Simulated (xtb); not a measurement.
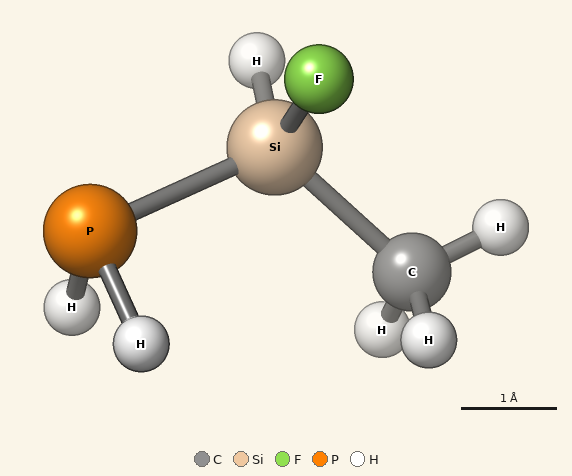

Figure 1. The starting structure (ball-and-stick view, seen at a tilt). Bond lengths as drawn: C–H 1.06 to 1.12 Å, C–Si 1.97 Å, F–Si 1.51 Å, H–P 1.42 to 1.45 Å, H–Si 1.36 Å and P–Si 2.25 Å.

# CH₆FPSi: geometry relaxation (part 1 of 5)

- system: CH₆FPSi
- method: GFN1-xTB (xtb 6.7.1)

**The input (start.xyz)**
```
10

C      0.070810     1.413650     0.122210
Si    -0.425460    -0.414180     0.680800
F      0.434690    -0.624910     1.905920
P      0.338600    -2.053130    -0.659880
H     -0.498990     1.615750    -0.818820
H     -0.220490     2.153190     0.842320
H      1.079970     1.589730    -0.138600
H     -1.729850    -0.596670     1.023010
H     -0.372420    -1.594410    -1.806270
H      1.496590    -1.358210    -1.194690
```

**File .CHRG**
```
0
```

**File .UHF**
```
0
```

Machine: 1 thread of Intel Xeon @ 2.50GHz (Skylake/Cascade Lake), 189 GiB of memory available, shared host.

Launch command:
```bash
xtb --ohess vtight --gfn 1 -- start.xyz > start.out
```

**What the program printed**
```
* xtb version 6.7.1
   ID    Z sym.   atoms
    1    6 C      1
    2   14 Si     2
    3    9 F      3
    4   15 P      4
    5    1 H      5-10

           -------------------------------------------------
          |                Calculation Setup                |
           -------------------------------------------------

          program call               : xtb --ohess vtight --gfn 1 -- start.xyz
          coordinate file            : start.xyz
          omp threads                :                     1

           -------------------------------------------------
          |                 G F N 1 - x T B                 |
           -------------------------------------------------

      * Hamiltonian:
        H0-scaling (s, p, d)           1.850000    2.250000    2.000000
        zeta-weighting                 0.000000
      * Dispersion:
        s8                             2.400000
        a1                             0.630000
        a2                             5.000000
        s9                             0.000000
      * Repulsion:
        kExp                           1.500000
        rExp                           1.000000
      * Coulomb:
        alpha                          2.000000
        third order                    atomic
        anisotropic                    false
      * Halogen bond correction:
        rad-scale                      1.300000
        damping                        0.440000

          ...................................................
          :                      SETUP                      :
          :.................................................:
          :  # basis functions                  40          :
          :  # atomic orbitals                  38          :
          :  # shells                           22          :
          :  # electrons                        26          :
          :  # halogen bonds                     0          :
          :  max. iterations                   250          :
          :  Hamiltonian                  GFN1-xTB          :
          :  restarted?                      false          :
          :  GBSA solvation                  false          :
          :  PC potential                    false          :
          :  electronic temp.          300.0000000     K    :
          :  accuracy                    1.0000000          :
          :  -> integral cutoff          0.2500000E+02      :
          :  -> integral neglect         0.1000000E-07      :
          :  -> SCF convergence          0.1000000E-05 Eh   :
          :  -> wf. convergence          0.2000000E-04 e    :
          :  Broyden damping             0.4000000          :
          :  net charge                          0          :
          :  unpaired electrons                  0          :
          ...................................................

 iter      E             dE          RMSdq      gap      omega  full diag
   1    -15.1470904 -0.151471E+02  0.648E+00    5.20       0.0  T
   2    -15.1698546 -0.227642E-01  0.394E+00    5.12       1.0  T
   3    -15.1345413  0.353133E-01  0.169E+00    4.97       1.0  T
   4    -15.1776488 -0.431075E-01  0.248E-01    5.20       1.0  T
   5    -15.1783179 -0.669068E-03  0.611E-02    5.20       1.0  T
   6    -15.1783299 -0.119996E-04  0.228E-02    5.20       1.4  T
   7    -15.1783323 -0.243154E-05  0.482E-03    5.20       6.6  T
   8    -15.1783324 -0.728701E-07  0.580E-04    5.20      54.5  T
   9    -15.1783324 -0.317810E-08  0.155E-04    5.20     204.6  T
  10    -15.1783324 -0.163050E-09  0.389E-05    5.20     812.4  T

   *** convergence criteria satisfied after 10 iterations ***

         #    Occupation            Energy/Eh            Energy/eV
      -------------------------------------------------------------
         1        2.0000           -0.8478212             -23.0704
       ...           ...                  ...                  ...
         7        2.0000           -0.5265828             -14.3290
         8        2.0000           -0.5045317             -13.7290
         9        2.0000           -0.4971716             -13.5287
        10        2.0000           -0.4837461             -13.1634
        11        2.0000           -0.4623576             -12.5814
        12        2.0000           -0.4399642             -11.9720
        13        2.0000           -0.3929007             -10.6914 (HOMO)
        14                         -0.2018399              -5.4923 (LUMO)
        15                         -0.1905045              -5.1839
        16                         -0.1514474              -4.1211
        17                         -0.1353055              -3.6819
        18                         -0.1160498              -3.1579
       ...                                ...                  ...
        38                          1.8057460              49.1368
      -------------------------------------------------------------
                  HL-Gap            0.1910608 Eh            5.1990 eV
             Fermi-level           -0.2973703 Eh           -8.0919 eV

 SCC (total)                   0 d,  0 h,  0 min,  0.024 sec
 SCC setup                      ...        0 min,  0.000 sec (  0.659%)
 Dispersion                     ...        0 min,  0.000 sec (  0.256%)
 classical contributions        ...        0 min,  0.000 sec (  0.106%)
 integral evaluation            ...        0 min,  0.006 sec ( 23.443%)
 iterations                     ...        0 min,  0.007 sec ( 28.738%)
 molecular gradient             ...        0 min,  0.011 sec ( 45.134%)
 printout                       ...        0 min,  0.000 sec (  1.542%)

         :::::::::::::::::::::::::::::::::::::::::::::::::::::
         ::                     SUMMARY                     ::
         :::::::::::::::::::::::::::::::::::::::::::::::::::::
         :: total energy             -15.056436966363 Eh    ::
         :: gradient norm              0.125148780894 Eh/a0 ::
         :: HOMO-LUMO gap              5.199029183336 eV    ::
         ::.................................................::
         :: SCC energy               -15.178332401181 Eh    ::
         :: -> electrostatic           0.010963423902 Eh    ::
         :: repulsion energy           0.125238192174 Eh    ::
         :: dispersion energy         -0.003342757356 Eh    ::
         :: halogen bond corr.         0.000000000000 Eh    ::
         :: add. restraining           0.000000000000 Eh    ::
         :: total charge               0.000000000000 e     ::
         :::::::::::::::::::::::::::::::::::::::::::::::::::::

      -----------------------------------------------------------
     |                   =====================                   |
     |                        A N C O P T                        |
     |                   =====================                   |
     |               Approximate Normal Coordinate               |
     |                Rational Function Optimizer                |
      -----------------------------------------------------------
      -----------------------------------------------------------
     |                   =====================                   |
     |                        A N C O P T                        |
     |                   =====================                   |
     |               Approximate Normal Coordinate               |
     |                Rational Function Optimizer                |
      -----------------------------------------------------------

          ...................................................
          :                      SETUP                      :
          :.................................................:
          :   optimization level         verytight          :
          :   max. optcycles                   200          :
          :   ANC micro-cycles                  20          :
          :   degrees of freedom                24          :
          :.................................................:
          :   RF solver                   davidson          :
          :   write xtbopt.log                true          :
          :   linear?                        false          :
          :   energy convergence         0.1000000E-06 Eh   :
          :   grad. convergence          0.2000000E-03 Eh/α :
          :   maxmium RF displ.          1.0000000          :
          :   Hlow (freq-cutoff)         0.1000000E-01      :
          :   Hmax (freq-cutoff)         5.0000000          :
          :   S6 in model hess.         20.0000000          :
          ...................................................

generating ANC from exact Hessian ...
Using Lindh-Hessian (1995)
 Shifting diagonal of input Hessian by    9.5017552270759264E-003
 Lowest  eigenvalues of input Hessian
    0.000000    0.000000    0.000000    0.000000    0.000000    0.000000
    0.010000    0.010637    0.011400    0.013570    0.014553    0.021812
    0.025499    0.028853    0.031351    0.044437    0.049749    0.070960
 Highest eigenvalues
    0.592153    0.746655    0.872931    1.065417    1.154239    2.152871

........................................................................
.............................. CYCLE    1 ..............................
........................................................................

 iter      E             dE          RMSdq      gap      omega  full diag
   1    -15.1783324 -0.151783E+02  0.839E-06    5.20       0.0  T
   2    -15.1783324 -0.124345E-12  0.325E-06    5.20    9716.6  T
   3    -15.1783324  0.213163E-13  0.230E-06    5.20   13746.8  T
     SCC iter.                  ...        0 min,  0.002 sec
     gradient                   ...        0 min,  0.011 sec
 * total energy  :   -15.0564370 Eh     change       -0.4437339E-11 Eh
   gradient norm :     0.1251483 Eh/α   predicted     0.0000000E+00 (-100.00%)
   displ. norm   :     0.4094418 α      lambda       -0.2268285E-01
   maximum displ.:     0.2078733 α      in ANC's #9, #11, #5, ...

........................................................................
.............................. CYCLE    2 ..............................
........................................................................

 iter      E             dE          RMSdq      gap      omega  full diag
   1    -15.1785041 -0.151785E+02  0.165E-01    5.49       0.0  T
   2    -15.1786937 -0.189551E-03  0.114E-01    5.48       1.0  T
   3    -15.1787234 -0.297851E-04  0.382E-02    5.48       1.0  T
   4    -15.1787489 -0.254193E-04  0.192E-02    5.48       1.6  T
   5    -15.1787498 -0.912774E-06  0.340E-03    5.48       9.3  T
   6    -15.1787498 -0.486669E-07  0.156E-03    5.48      20.3  T
   7    -15.1787498 -0.100182E-07  0.203E-04    5.48     155.8  T
   8    -15.1787498 -0.120547E-09  0.430E-05    5.48     735.9  T
   9    -15.1787498 -0.620126E-11  0.453E-06    5.48    6984.4  T
     SCC iter.                  ...        0 min,  0.005 sec
     gradient                   ...        0 min,  0.011 sec
 * total energy  :   -15.0695279 Eh     change       -0.1309097E-01 Eh
   gradient norm :     0.0539735 Eh/α   predicted    -0.1324273E-01 (   1.16%)
   displ. norm   :     0.3277055 α      lambda       -0.6743707E-02
   maximum displ.:     0.1822769 α      in ANC's #3, #8, #5, ...

........................................................................
.............................. CYCLE    3 ..............................
........................................................................

 iter      E             dE          RMSdq      gap      omega  full diag
   1    -15.1763707 -0.151764E+02  0.120E-01    5.54       0.0  T
   2    -15.1766041 -0.233356E-03  0.575E-02    5.53       1.0  T
   3    -15.1766237 -0.196567E-04  0.225E-02    5.53       1.4  T
   4    -15.1766321 -0.838380E-05  0.108E-02    5.53       2.9  T
   5    -15.1766326 -0.430985E-06  0.330E-03    5.53       9.6  T
   6    -15.1766326 -0.286980E-07  0.112E-03    5.53      28.3  T
   7    -15.1766326 -0.243301E-08  0.115E-04    5.53     275.8  T
   8    -15.1766326 -0.456257E-10  0.155E-05    5.53    2041.9  T
     SCC iter.                  ...        0 min,  0.005 sec
     gradient                   ...        0 min,  0.011 sec
 * total energy  :   -15.0717180 Eh     change       -0.2190073E-02 Eh
   gradient norm :     0.0195029 Eh/α   predicted    -0.3733957E-02 (  70.49%)
   displ. norm   :     0.1649103 α      lambda       -0.1504754E-02
   maximum displ.:     0.0897683 α      in ANC's #8, #2, #4, ...

........................................................................
.............................. CYCLE    4 ..............................
........................................................................

 iter      E             dE          RMSdq      gap      omega  full diag
   1    -15.1768940 -0.151769E+02  0.608E-02    5.49       0.0  T
   2    -15.1769177 -0.237034E-04  0.329E-02    5.49       1.0  T
   3    -15.1769364 -0.187475E-04  0.165E-02    5.49       1.9  T
   4    -15.1769374 -0.102662E-05  0.573E-03    5.50       5.5  T
   5    -15.1769375 -0.937951E-07  0.241E-03    5.50      13.1  T
   6    -15.1769376 -0.400229E-07  0.524E-04    5.50      60.4  T
   7    -15.1769376 -0.148600E-08  0.410E-05    5.50     771.1  T
   8    -15.1769376 -0.461853E-11  0.906E-06    5.50    3492.0  T
     SCC iter.                  ...        0 min,  0.004 sec
     gradient                   ...        0 min,  0.011 sec
 * total energy  :   -15.0724589 Eh     change       -0.7409253E-03 Eh
   gradient norm :     0.0120520 Eh/α   predicted    -0.7728391E-03 (   4.31%)
   displ. norm   :     0.1508180 α      lambda       -0.4635319E-03
   maximum displ.:     0.0814341 α      in ANC's #4, #2, #3, ...

........................................................................
.............................. CYCLE    5 ..............................
........................................................................

 iter      E             dE          RMSdq      gap      omega  full diag
   1    -15.1773022 -0.151773E+02  0.369E-02    5.53       0.0  T
   2    -15.1773095 -0.736499E-05  0.109E-02    5.53       2.9  T
   3    -15.1773117 -0.219664E-05  0.129E-02    5.53       2.4  T
   4    -15.1773127 -0.999393E-06  0.503E-03    5.53       6.3  T
   5    -15.1773128 -0.882226E-07  0.540E-04    5.53      58.5  T
   6    -15.1773128 -0.184382E-08  0.265E-04    5.53     119.4  T
   7    -15.1773128 -0.217621E-09  0.301E-05    5.53    1049.0  T
   8    -15.1773128 -0.138023E-11  0.755E-06    5.53    4187.2  T
     SCC iter.                  ...        0 min,  0.004 sec
     gradient                   ...        0 min,  0.011 sec
 * total energy  :   -15.0726031 Eh     change       -0.1441633E-03 Eh
   gradient norm :     0.0074793 Eh/α   predicted    -0.2370383E-03 (  64.42%)
   displ. norm   :     0.0801551 α      lambda       -0.2164189E-03
   maximum displ.:     0.0474974 α      in ANC's #2, #6, #5, ...

........................................................................
.............................. CYCLE    6 ..............................
........................................................................

 iter      E             dE          RMSdq      gap      omega  full diag
   1    -15.1773355 -0.151773E+02  0.159E-02    5.49       0.0  T
   2    -15.1773402 -0.473742E-05  0.108E-02    5.49       2.9  T
   3    -15.1773412 -0.994024E-06  0.354E-03    5.49       8.9  T
   4    -15.1773412 -0.423503E-08  0.238E-03    5.49      13.3  T
   5    -15.1773413 -0.358962E-07  0.612E-04    5.49      51.7  T
   6    -15.1773413 -0.497012E-09  0.101E-04    5.49     313.5  T
   7    -15.1773413 -0.359055E-10  0.312E-05    5.49    1014.3  T
     SCC iter.                  ...        0 min,  0.005 sec
     gradient                   ...        0 min,  0.011 sec
 * total energy  :   -15.0727294 Eh     change       -0.1262549E-03 Eh
   gradient norm :     0.0047695 Eh/α   predicted    -0.1089058E-03 ( -13.74%)
   displ. norm   :     0.0746645 α      lambda       -0.9332808E-04
   maximum displ.:     0.0534523 α      in ANC's #2, #1, #6, ...
```

The xtb run behind this (10 atoms in its input) took 2.1 s on one thread of Intel Xeon at 2.5 GHz (Skylake/Cascade Lake). The machine was shared with other jobs.
